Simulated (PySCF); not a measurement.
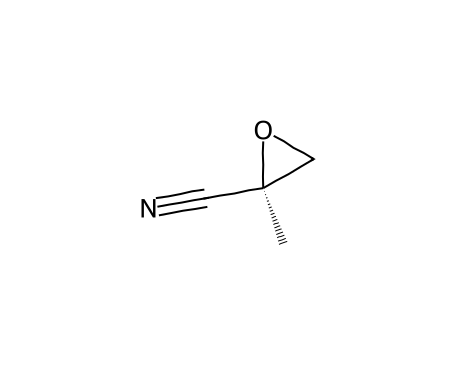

The computed structure is the end point of a PBE0-D3(BJ)/def2-SVP optimisation. No frequency run is at hand to confirm it as a minimum. Program: PySCF 2.14.0.

Tabulate HOMO energy (eV), dipole (D), HOMO–LUMO gap (eV) at these levels: BHandHLYP/aug-pcX-1 (pcseg-1 on H); CAM-B3LYP/def2-SVPD; CAM-B3LYP/def2-SVPD in acetonitrile (IEF-PCM); CAM-B3LYP/def2-SVPD in chloroform (IEF-PCM); PBE0/pcSseg-1 in acetonitrile (IEF-PCM); PBE0/pcSseg-1 in chloroform (IEF-PCM).

| level | HOMO energy (eV) | dipole (D) | HOMO–LUMO gap (eV) |
| --- | --- | --- | --- |
| BHandHLYP/aug-pcX-1 (pcseg-1 on H) | −10.26 | 4.15 | 10.62 |
| CAM-B3LYP/def2-SVPD | −10.33 | 4.06 | 11.35 |
| CAM-B3LYP/def2-SVPD in acetonitrile (IEF-PCM) | −10.19 | 5.21 | 11.18 |
| CAM-B3LYP/def2-SVPD in chloroform (IEF-PCM) | −10.22 | 4.89 | 11.24 |
| PBE0/pcSseg-1 in acetonitrile (IEF-PCM) | −8.62 | 5.11 | 8.59 |
| PBE0/pcSseg-1 in chloroform (IEF-PCM) | −8.65 | 4.82 | 8.65 |

Run times: 6 timed runs behind this (inputs of 11 atoms) took 6.4 to 16 s of wall time each (median 12 s), on one thread of Intel Xeon 6975P-C. The hosts were shared with other jobs.
